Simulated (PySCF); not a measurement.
```xyz
15
charge 0, multiplicity 1
F     3.3744    0.7720    0.5679
C     2.3736   -0.0802    0.2019
F     2.9513   -0.9110   -0.5981
O     1.2575    0.4475   -0.2802
C     0.0664   -0.2229    0.0853
C    -0.6256   -0.1574    1.4460
C    -1.9022    0.1505    1.2142
C    -2.1917    0.2960   -0.1828
C    -1.0730    0.2439   -0.8390
H     2.2380   -0.6976    1.1017
H     0.2212   -1.2770   -0.0946
H    -0.1414   -0.3601    2.3875
H    -2.7403    0.1228    1.8481
H    -3.1771    0.6471   -0.5254
H    -0.7341    0.6371   -1.7812
```

Geometry: a frame of a GFN2-xTB molecular-dynamics simulation, not a minimum.

What structure does this define?

The molecule is C₆H₆F₂O. As SMILES it reads `FC(F)OC1C=CC=C1`. Independent rings (smallest set): 1 of 5 members. Among its groups: ether, alkene, C–F bond. Coordination, clear cases only: 1 C tetrahedral; 1 O bent; 4 C trigonal planar.

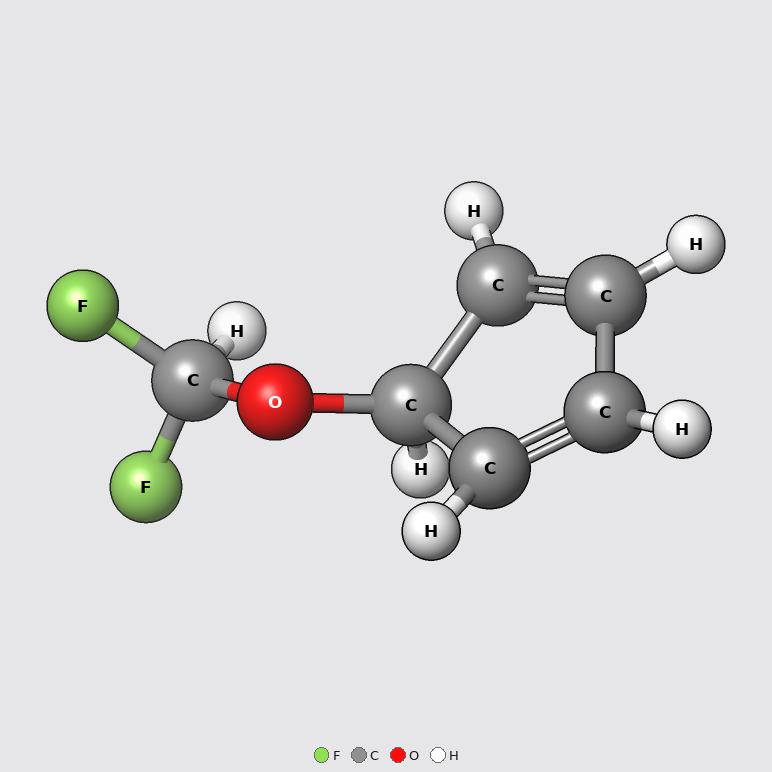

Run time: the PBE0/pcSseg-1 NMR shielding run behind this (15 atoms in its input) needed 71 s of wall time on one thread (processor not recorded).
